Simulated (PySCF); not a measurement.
# C3H5B: the cost of one run

Computed with PySCF 2.14.0, with density-fitted response routines of our own, on a single molecule in the gas phase. Atoms are numbered from 0 throughout.

## 1. Starting geometry

9 atoms, charge 0, multiplicity 1; geometry from: GFN2-xTB. The atoms were then displaced at random by about 0.01 Å, so the start is not that level's minimum.

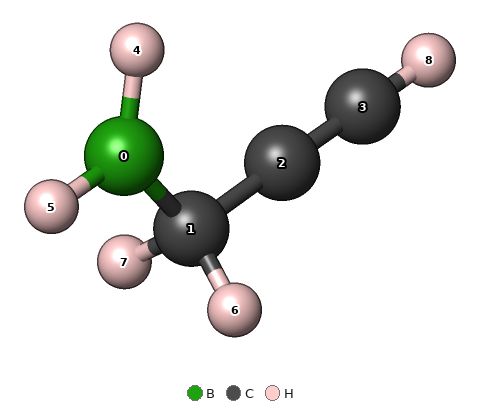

The starting geometry (boron green, carbon dark grey, hydrogen pink), atoms numbered.

## 2. Optimising the geometry at PBE0-D3(BJ)/def2-SVP

The job: settings as JSON, then the geometry in Å.

```
{"job": {"xc": "PBE0", "basis": "def2-SVP", "d3": "d3bj", "grid": 1, "shake": 0.01, "kind": "geom"}, "charge": 0, "multiplicity": 1}
B     -1.288700     0.752330     0.106890
C     -0.429760    -0.521990    -0.000310
C      0.988090    -0.321360    -0.072660
C      2.226020    -0.154160    -0.119270
H     -0.842980     1.839130     0.023280
H     -2.468180     0.651990     0.232220
H     -0.634660    -1.193700     0.837940
H     -0.720720    -1.062870    -0.900290
H      3.228690    -0.006530    -0.141520
```

Launch:

```sh
OMP_NUM_THREADS=1 python probes_run.py task.json out
```

This one command runs all jobs of the session in turn.

Q: Estimate the wall time and peak memory of this first job on 1 thread of Arm Neoverse V1, shared host.

About 13 s, with a peak of 0.34 GiB.
